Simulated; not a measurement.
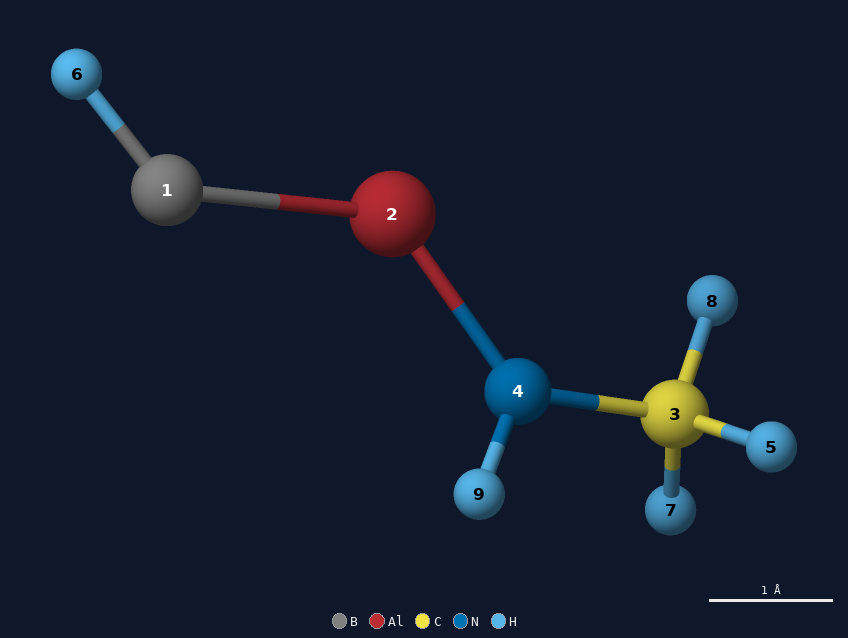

Numbered structure. The geometry was computed by an optimisation with PBE0-D4/def2-TZVP. No frequency run is at hand to confirm it as a minimum.

List the bonds and their lengths.

```
  bond  length (Å)
B1–Al2       2.082
 B1–H6       1.203
Al2–N4       1.774
 C3–N4       1.446
 C3–H5       1.096
 C3–H7       1.096
 C3–H8       1.093
 N4–H9       1.010
```

Time and hardware: the PBE0-D4/def2-TZVP run behind this (9 atoms in its input) took 21 s of wall time on 2 threads of Arm Neoverse V2. The host was shared with other jobs. The program was a development build.
